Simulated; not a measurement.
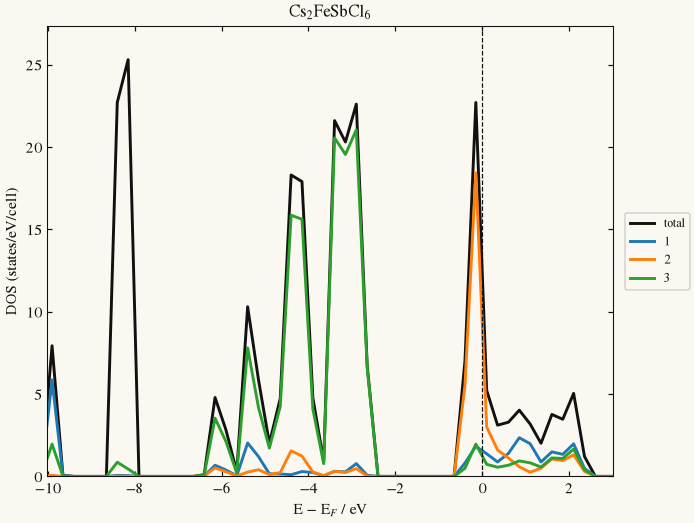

Density of states. Energies are counted from the Fermi level. The partial curves are projected on Löwdin-orthogonalised atomic shells.

Calculation on Cs2FeSbCl6, space group Fm-3m, 10 atoms in the cell, a structure borrowed from another compound.

Computed with an electronic-structure code: DFT with PBE, PAW plane waves, no spin polarisation, 6×6×6 k mesh, 420 eV cutoff.

Q: Assign each number in the legend. The candidates: Cl, Fe, Sb.

A: 1 is Sb; 2 is Fe; 3 is Cl.

Q: Metal or insulator, and how many states lie at the Fermi level?

A: It is a metal. The density of states at the Fermi level isn't well fixed here: it changes fast, and within 0.3 eV it runs from 3.5 to 23 per eV and cell.

The run has no spin polarisation, so a magnetic state may lie lower. The structure was built from a prototype or by substitution, so it need not be a known phase.

The run behind this (10 atoms in its input) took 1.8 min (wall time) on one thread (processor not recorded). The program was a development build.
